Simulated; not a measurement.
**A series of single points on GaAs**

System: GaAs (slab, 4 atoms in the cell).
Method: DFT PBE+D3(BJ), scalar-relativistic, plane waves, PAW, PAW set soft_1, no spin polarisation.

The 5 runs differ only in the geometry, by a shift of atoms along one path in a fixed cell. The shift s is measured from run 3: As4 moves along the Cartesian direction (1.00, 0.00, 0.00), and Ga3 with it in fixed proportion.

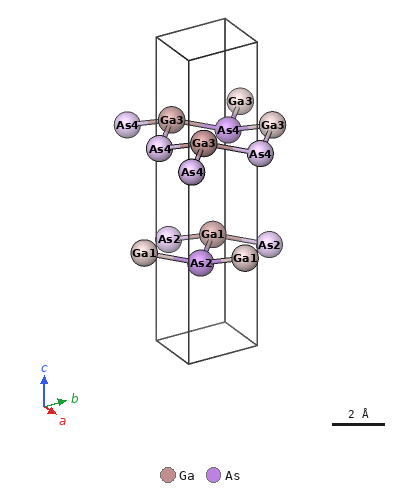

Figure 1. The structure of run 3 (ball-and-stick view of the cell of the calculation, with the vacuum cut short, seen slightly off an axis; neighbours outside the cell are drawn fainter; atoms are numbered from 1 in the order of the input).

## Input of run 3
```yaml
crystal:
  lattice:
    - [4.0241507487, 0.0, 0.0]
    - [-2.0120753743, 3.485016777, 0.0]
    - [0.0, 0.0, 18.6752064846]
  atoms:
    - { symbol: Ga, position: [0.3333333333, 0.6666666667, 0.2724255417] }
    - { symbol: As, position: [0.6666666667, 0.3333333333, 0.2409611912] }
    - { symbol: Ga, position: [0.0, 1.2222222222, 0.5202194949] }
    - { symbol: As, position: [0.3333333333, 0.8888888889, 0.4887551444] }
basis:
  ecutwfc: 420
kpoints:
  mp_grid: { grid: [9, 9, 1] }
hamiltonian:
  xc: pbe
  pseudopotentials: { kind: paw, paw: { folder: soft_1 } }
  dispersion: d3bj
scf:
  occupations: { method: gaussian, width: 0.05 }
output:
  forces: true
  eigenvalues: true
efield:
  axis: 3
  dipole_correction: true
  ramp_width: 0.04
```

Command:
```bash
dft run input.yaml --threads 1 --pin off --max-ram 3072MiB --backend cpu --events-out ev --progress --plain --runs-dir out
```

Run 2 differs from it as follows:
```diff
-    - { symbol: Ga, position: [0.0, 1.2222222222, 0.5202194949] }
-    - { symbol: As, position: [0.3333333333, 0.8888888889, 0.4887551444] }
+    - { symbol: Ga, position: [0.8888888889, 1.2222222222, 0.5202194949] }
+    - { symbol: As, position: [1.2222222222, 0.8888888889, 0.4887551444] }
```

## Results, with one run withheld

| run | shift s of As4 (Å) | free energy per atom, from the lowest run given (meV) | gap on the mesh (eV) | force along the path (eV/Å) |
| --- | --- | --- | --- | --- |
| 1 | −1.3414 | 3.47 | 0.58 | 0.004 |
| 2 | −0.4471 | ? | ? | ? |
| 3 | 0.0000 | 0.45 | 0.41 | 0.008 |
| 4 | 0.4471 | 0.00 | 0.39 | 0.000 |
| 5 | 1.7885 | 2.73 | 0.53 | −0.009 |

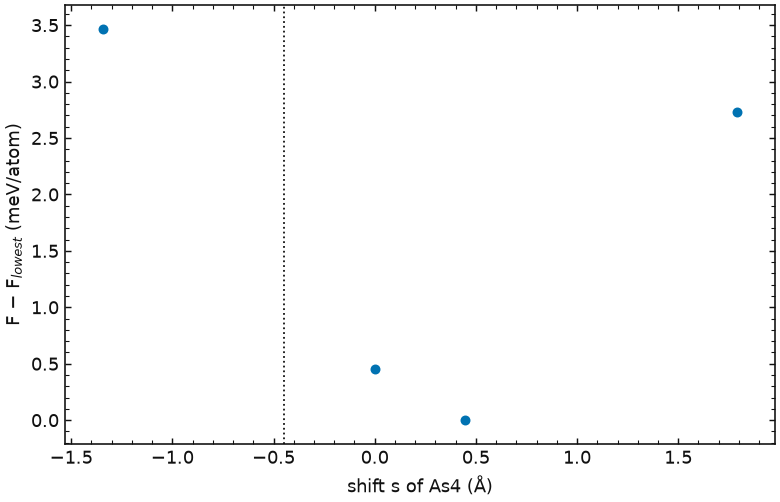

Figure 2. Free energy per atom of the runs given; the dotted line marks run 2.

Fit the runs given and predict run 2.

A quadratic polynomial in the coordinate, fitted to the 4 runs given, misses them by at most 0.17 meV per atom. With x = s − 0.2236, it reads F = 0.1651 − 0.25171 x + 1.1984 x² (meV per atom). At run 2 it gives 0.87 meV per atom, and the run itself gives 1.55. The slope of the fit gives a force −dF/ds of 0.007 eV/Å along the path (summed over the atoms that move), and the printed forces give 0.011 eV/Å. The fit has its minimum at s = 0.3286 Å. So low a polynomial doesn't follow these energies more closely. The gap on the mesh lies between 0.39 eV (run 4) and 0.58 eV (run 1); run 2 has 0.46 eV. These are gaps of this functional on this mesh, which can miss the band edges; they aren't the measured gap.

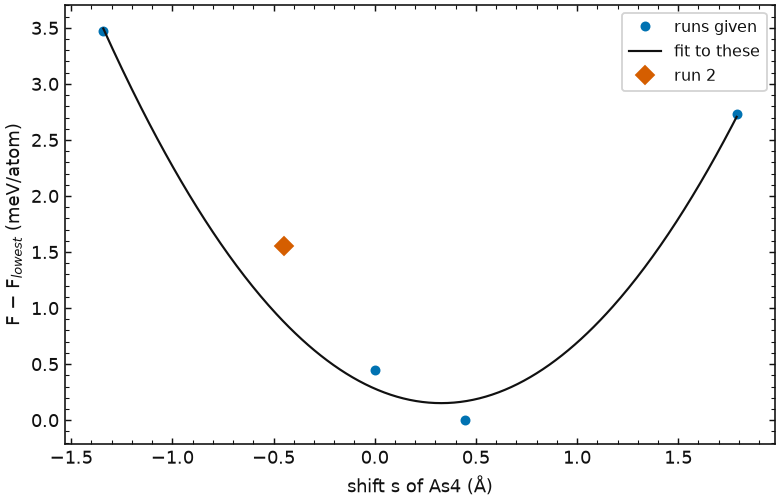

Figure 3. The fit and the withheld run.

## Output, shortened to warnings, some set-up lines, iterations and results (run 2)
```
Basis set: ecut = 420 eV, 5151 PW (Γ), exchange–correlation on 54×54×250 points (8 copies of the dense FFT grid, shifted against one another)
Symmetry: 1 space group operations
k-points: 41 of 81 (time reversal used)
Initial density: superposition of atomic densities (neutral atoms: chi_scale 0, normalization atom)
[...]
SCF iter   1: F=—  HF=-17279.395818 eV  |F-HF|=—  |Δ(HF+E_count)|=         —  Δρ=2.33e-2  dr2=2.27e0  ethr=3.10e-3  p=-0.000 e·Å  D=-3.43e-8 V/Å  ΔV_dip=0.00 eV  …
SCF iter   2: F=—  HF=-17278.943767 eV  |F-HF|=—  |Δ(HF+E_count)|=   4.52e-1  Δρ=1.16e-2  dr2=5.83e-1  ethr=3.10e-3  p=0.218 e·Å  D=1.51e-1 V/Å  ΔV_dip=-2.81 eV  …
SCF iter   3: F=—  HF=-17278.843744 eV  |F-HF|=—  |Δ(HF+E_count)|=   1.00e-1  Δρ=3.46e-3  dr2=5.10e-2  ethr=1.04e-3  p=0.125 e·Å  D=8.62e-2 V/Å  ΔV_dip=-1.61 eV  …
SCF iter   4: F=—  HF=-17278.845490 eV  |F-HF|=—  |Δ(HF+E_count)|=   1.75e-3  Δρ=2.10e-3  dr2=5.01e-2  ethr=9.11e-5  p=0.131 e·Å  D=9.05e-2 V/Å  ΔV_dip=-1.69 eV  …
SCF iter   5: F=—  HF=-17278.837409 eV  |F-HF|=—  |Δ(HF+E_count)|=   8.08e-3  Δρ=9.68e-4  dr2=4.24e-3  ethr=8.94e-5  p=0.123 e·Å  D=8.53e-2 V/Å  ΔV_dip=-1.59 eV  …
SCF iter   6: F=—  HF=-17278.836390 eV  |F-HF|=—  |Δ(HF+E_count)|=   1.02e-3  Δρ=3.23e-4  dr2=5.45e-4  ethr=7.57e-6  p=0.123 e·Å  D=8.53e-2 V/Å  ΔV_dip=-1.59 eV  …
SCF iter   7: F=—  HF=-17278.836296 eV  |F-HF|=—  |Δ(HF+E_count)|=   9.40e-5  Δρ=1.40e-4  dr2=4.36e-5  ethr=9.74e-7  p=0.122 e·Å  D=8.42e-2 V/Å  ΔV_dip=-1.57 eV  …
SCF iter   8: F=—  HF=-17278.836243 eV  |F-HF|=—  |Δ(HF+E_count)|=   5.21e-5  Δρ=1.78e-5  dr2=2.10e-6  ethr=7.79e-8  p=0.122 e·Å  D=8.41e-2 V/Å  ΔV_dip=-1.57 eV  …
SCF iter   9: F=-17278.836244 eV  HF=-17278.836244 eV  |F-HF|=2.92e-8  |Δ(HF+E_count)|=   1.47e-7  Δρ=5.11e-6  dr2=7.43e-8  ethr=1.79e-10  p=0.121 e·Å  D=8.39e-2 V/Å  …
SCF 1 converged in 9 iterations: F = -17278.836244 eV  dr2 = 7.43e-8
SCF converged after 9 iterations
Free energy (F): -17278.836244 eV
Harris-Foulkes:  -17278.836244 eV  (|F-HF|=2.92e-8)
Internal energy: -17278.836244 eV  (E = F + TS)
E sigma→0 (E₀):  -17278.836244 eV
Fermi energy:    -0.239061 eV
Dipole field:    D = 0.083936 V/Å  (p = 0.121487 e·Å, saw-weighted, corrected)
Work function:   Φ+ = 3.7817 eV   Φ− = 5.3492 eV
Levels:          The Fermi level and band energies are counted from a zero that moves with the ramp; work functions are not
--- Per-component energies (eV) ---
  E_band       = -1094.254296
  E_kinetic    = 414.941410
  E_local      = -28739.911183  (includes V_loc(G=0)·N_el)
  E_nonlocal   = -975.788162
  E_hartree    = 14746.015957
  E_xc         = -265.425771
  E_vxc        = -256.296915  (∫ρ·V_xc dr)
  E_paw        = -8004.735434  (= ΣΔE_a)
  E_vpaw       = -1029.339805  (= ΣTr[D̂ρ^β])
  E_aug_tail   = -0.000432  (compensation charges beyond the density's cutoff)
  E_efield     = 0.005099  (sawtooth field / dipole correction)
  E_vefield    = 0.108839  (∫n·V_field dr)
  E_ewald      = 5546.744873
  E_disp       = -0.682600  (pairwise vdW)
  E_smearing   = -0.000000  (= −TS)
  E_closure    = 0.000000  (closes the sum)
  Σ components = -17278.836244   (vs F -17278.836244, Δ=0.00e0)
--- Forces (eV/Å), atoms counted from 1 ---
  atom   1  Ga    -0.01266370     0.00707954     0.10624859
  atom   2  As     0.00154908     0.01119459     0.03118928
  atom   3  Ga    -0.01018741     0.01056228    -0.03337868
  atom   4  As     0.02130206    -0.02883710    -0.10414994
  max |Σ_I F_I| component: 9.08e-5 eV/Å
```

Timing: 5 timed runs behind this (PBE+D3(BJ) single point; inputs of 4 atoms) took 25 to 42 s of wall time each (median 41 s), on one thread of Arm Neoverse V1. The hosts were shared, and the program was a development build.
